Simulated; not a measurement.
## Electronic structure of C₂H₆OZn (SMILES CO[CH2][ZnH]) in real space

```yaml
atoms:
  - { symbol: C, position_ang: [-0.7787, 1.0106, 1.0220] }
  - { symbol: O, position_ang: [-0.3656, -0.2472, 0.5653] }
  - { symbol: C, position_ang: [0.4270, -0.1633, -0.6065] }
  - { symbol: Zn, position_ang: [0.9181, -1.9968, -1.1099] }
  - { symbol: H, position_ang: [-1.3794, 0.8609, 1.9208] }
  - { symbol: H, position_ang: [0.0817, 1.6494, 1.2686] }
  - { symbol: H, position_ang: [-1.3865, 1.5307, 0.2675] }
  - { symbol: H, position_ang: [1.3189, 0.4575, -0.4214] }
  - { symbol: H, position_ang: [-0.1327, 0.3404, -1.4117] }
  - { symbol: H, position_ang: [1.2972, -3.4422, -1.4947] }
```

Geometry: PBE0-D4/def2-TZVP.

Level of theory: RKS PBE0-D4/def2-TZVPP.

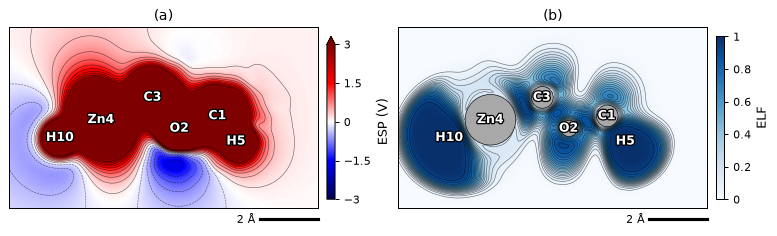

Figure 1. (a) molecular electrostatic potential; (b) electron localisation function on the plane of atoms O2, C1 and H5. Grey discs cover the atomic cores in the ELF map.

> What does the map show?

The section cuts through C, O, Zn and H sites. C–O (1.40 Å): the ELF peaks at about 0.85 between the atoms; a polar covalent bond. C–Zn (1.96 Å): the ELF peaks at about 0.95 in the valence shell of C, 0.7 Å from its nucleus, and is about 0.50 at the midpoint. C–H (1.09 Å): the ELF climbs to about 1 towards the hydrogen, as it does in any bond to H; a covalent bond by its length. Zn–H (1.54 Å): the ELF climbs to about 1 towards the hydrogen. The ELF also peaks beside O2, away from the bonds: lone-pair regions. In this plane, outside the dense part of the molecule, the potential is most negative (−1.7 V) near O2.

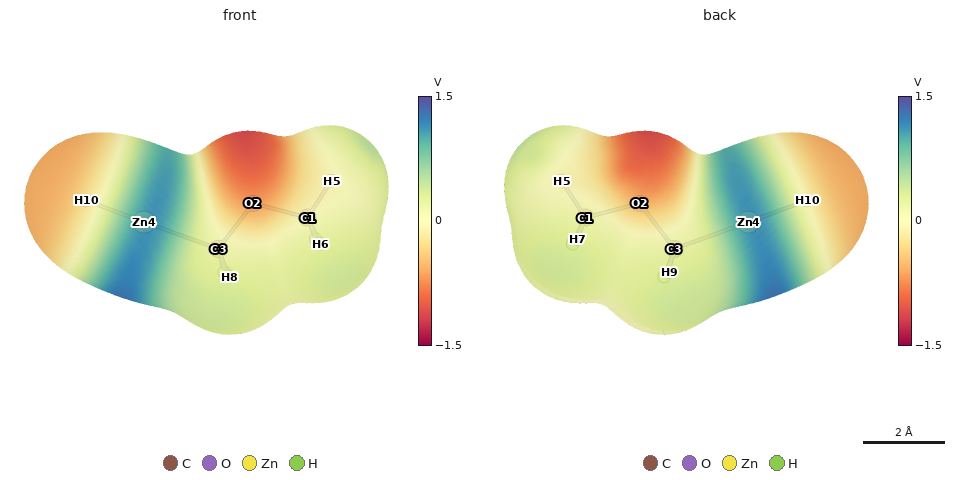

Figure 2. The electrostatic potential painted on the density surface at 0.001 e/bohr³, seen from the front and from behind; red is negative and blue positive.

> Where is the surface potential most negative and most positive?

The most negative region (about −1.1 V) lies over O2, the most positive (about +1.3 V) over Zn4. O2 is a likely acceptor of a hydrogen bond.

Cost: the PBE0-D4/def2-TZVPP single point behind this (10 atoms in its input) needed 2.4 s on 4 threads of Arm Neoverse V2. The command was `dft run in.yaml --threads 4 --pin off --events-out ev --progress --plain --max-ram 10444MiB`. The host was shared with other jobs. The program was a development build.
